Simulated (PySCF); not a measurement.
C$_{3}$H$_{6}$N$_{2}$Si (SMILES C/C=N\[SiH2]C#N)

Input file:

```
{"job": {"kind": "uv", "xc": "CAM-B3LYP", "basis": "def2-SVPD", "nstates": 8, "ntriplets": 3}, "charge": 0, "multiplicity": 1}
C      1.927829    -0.049300    -0.273686
C      0.994256     0.374184     0.807725
N     -0.233451     0.156809     0.892524
Si    -1.459454    -0.627254    -0.006305
C     -2.598501     0.794930    -0.420957
N     -3.313117     1.645552    -0.697566
H      2.379105     0.834412    -0.723299
H      1.410713    -0.623059    -1.037861
H      2.732685    -0.646139     0.153885
H      1.458264     0.944129     1.616883
H     -1.189285    -1.290543    -1.290790
H     -2.107847    -1.514407     0.953420
```

Run with:

```sh
OMP_NUM_THREADS=1 python probes_run.py task.json out
```

Geometry: GFN2-xTB.

All numbers below come from CAM-B3LYP/def2-SVPD, SCF density, gas phase (PySCF 2.14.0).

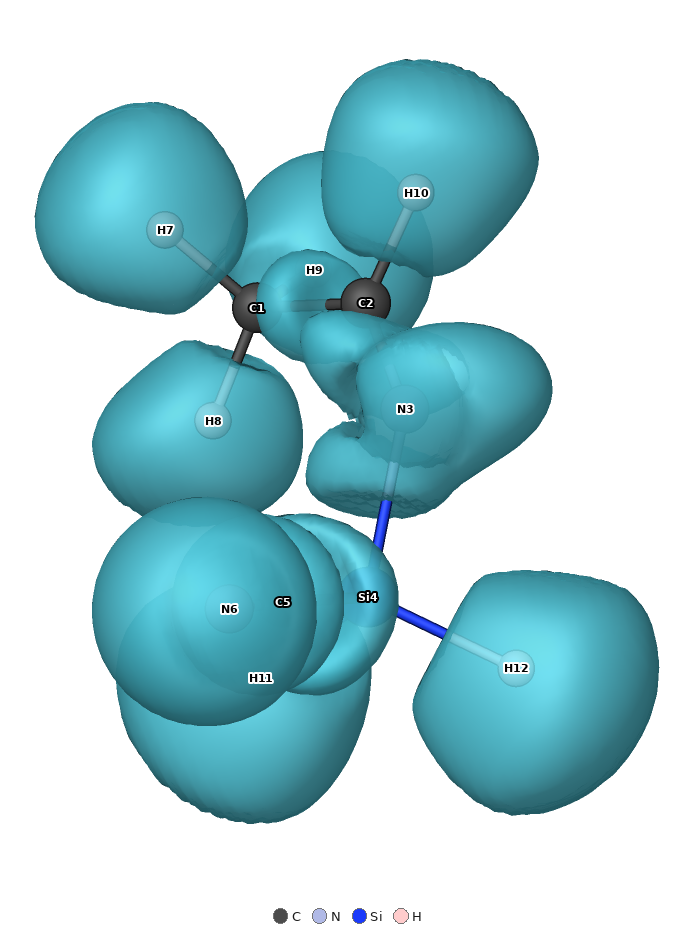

Figure 1. Isosurface of the electron localisation function at 0.75 (cyan), seen at an oblique angle. Only the valence region is drawn (cores and ρ < 0.01 e/Å³ removed).

### Describe the localisation domains.

The ELF exceeds this value in one region between bonded C–C atoms (shared pairs), one region between bonded C–N atoms (shared pairs), one region between bonded C–Si atoms (shared pairs), six regions around hydrogen nuclei, one region on N in which the atom's valence shell and bonds are merged and one lobe on N, pointing away from the bonds (lone pairs). Profiles from the grid: C–N (1.14 Å): the ELF peaks at about 0.85 between the atoms (a short, multiple covalent bond). C–C (1.49 Å): the ELF peaks at about 0.95 between the atoms (a shared electron pair).

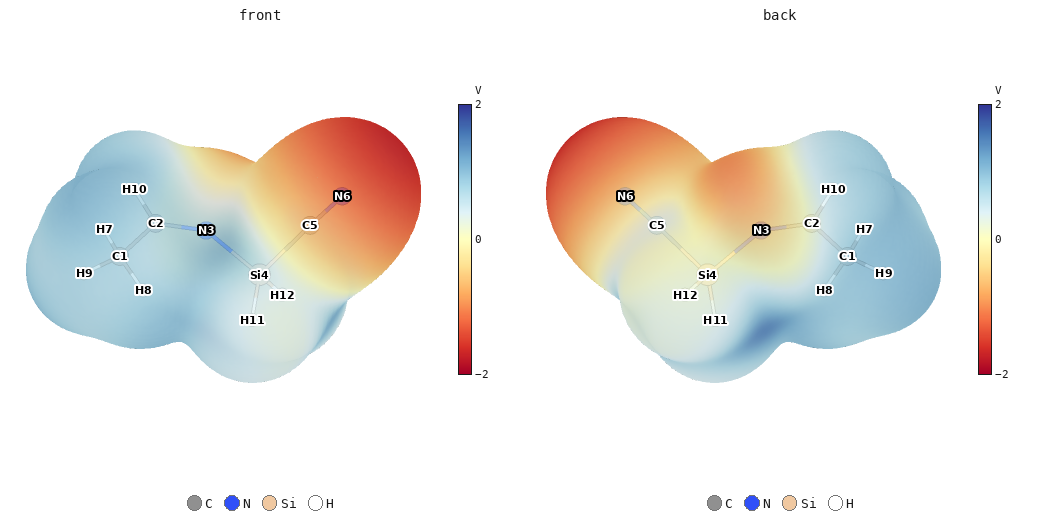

Figure 2. The molecular electrostatic potential painted on the density surface at 0.001 e/bohr³, seen from the front and from behind; red is negative and blue positive.

### Describe the electrostatic potential map.

The most negative region (about −1.7 V) lies over N6, the most positive (about +1.4 V) over Si4. N6 is a likely acceptor of a hydrogen bond.

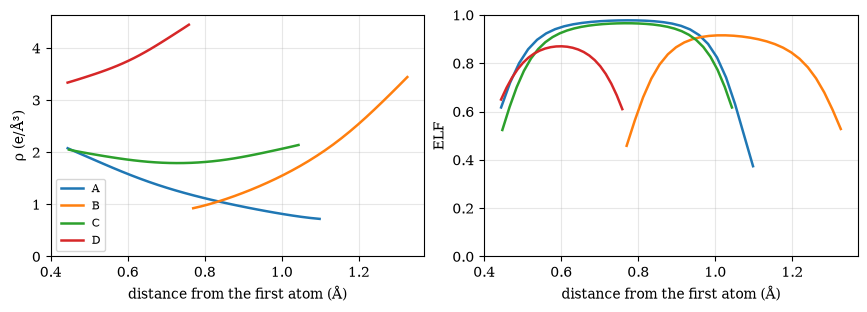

Figure 3. Total electron density and electron localisation function along straight lines between neighbouring atoms. The curves leave out the atomic cores.

### Which curve belongs to which contact (C–C, C–N, C–Si and Si–N)? The first atom named is at distance zero.

Curve A: C–Si (1.87 Å): the density is about 0.9 e/Å³ at the midpoint; the ELF peaks at about 1 between the atoms: a shared electron pair. Curve B: Si–N (1.71 Å): the density is about 1.1 e/Å³ at the midpoint; the ELF peaks at about 0.90 between the atoms: a polar covalent bond. Curve C: C–C (1.49 Å): ρ at the midpoint is about 1.8 e/Å³; the ELF peaks at about 0.95 between the atoms; a covalent bond. Curve D: C–N (1.14 Å): ρ is about 3.7 e/Å³ halfway; the ELF peaks at about 0.85 between the atoms: a short, multiple covalent bond.

Time and hardware: the TDDFT CAM-B3LYP/def2-SVPD run behind this (12 atoms in its input) needed 50 s of wall time on one thread of Arm Neoverse N1, with a peak memory of 0.74 GiB. The host was shared with other jobs.
